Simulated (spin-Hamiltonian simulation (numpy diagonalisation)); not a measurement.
# Angular dependence of the EPR lines of O₂⁻

Each point is a computed resonance of the superoxide ion O₂⁻ at 34 GHz for one direction of the field in the xy plane. Spin S = 1/2; g = 1.9594, 1.9969 and 2.0517 along x, y and z. Nuclei are left out.

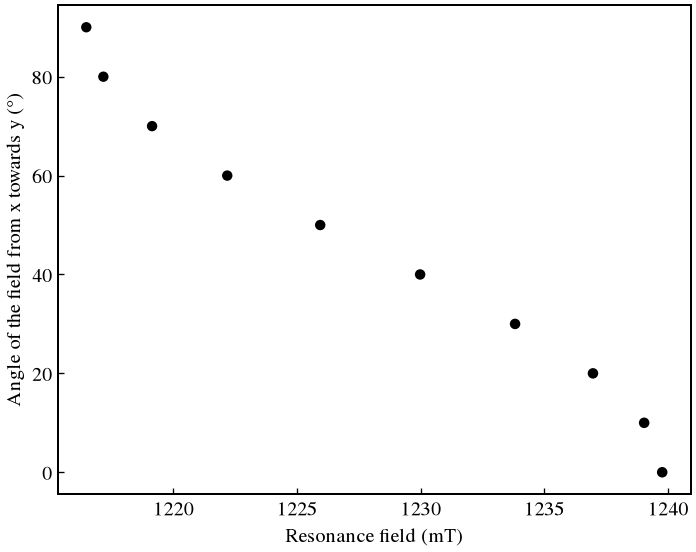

A spin 1/2 has one line at each angle. It sits at 1239.8 mT with the field along x and at 1216.5 mT along y, which gives g = 1.959 and 1.997 by hν = g μ_B B. In between g follows g² = gx² cos²θ + gy² sin²θ.
